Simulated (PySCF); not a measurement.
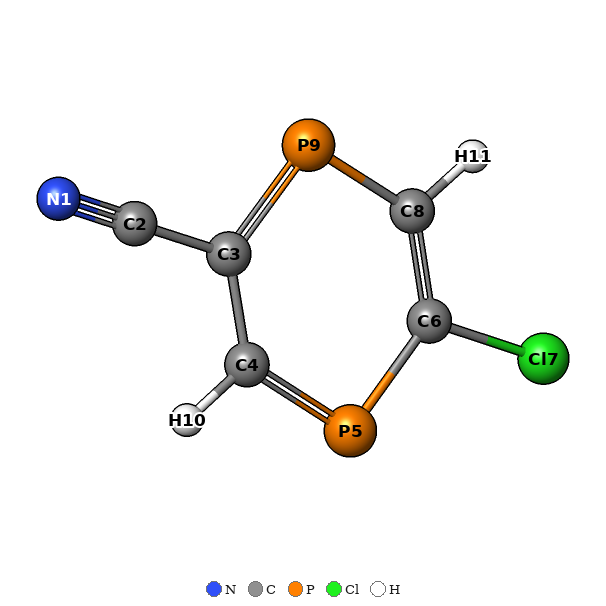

Computed geometry: PBE0-D3(BJ)/def2-SVP optimisation. No frequency run is at hand to confirm it as a minimum. Properties computed with B3LYP/pcJ-1 indirect spin-spin coupling, non-relativistic, gas phase (PySCF 2.14.0). Isotopes: 13C, 1H, 15N, 31P.

Give the spin–spin coupling constants of these pairs, with the number of bonds between them: C3/P9, C4/P5, P5/C6, C2/P9, C3/P5, C4/P9, C6/P9, P9/H11, N1/P9, P5/H11.

```tsv
pair	bonds apart	J (Hz)
C3, P9	1	−67.7
C4, P5	1	−78.4
P5, C6	1	−91.7
C2, P9	2	38.1
C3, P5	2	−17.1
C4, P9	2	−15.2
C6, P9	2	−23.3
P9, H11	2	53.0
N1, P9	3	−2.2
P5, H11	3	2.7
```

Time and hardware: the B3LYP/pcJ-1 indirect spin-spin coupling run behind this (11 atoms in its input) took 38 s (wall time) on one thread of AMD EPYC 9R14, with a peak memory of 1.2 GiB. The host was shared, so the time is rough.
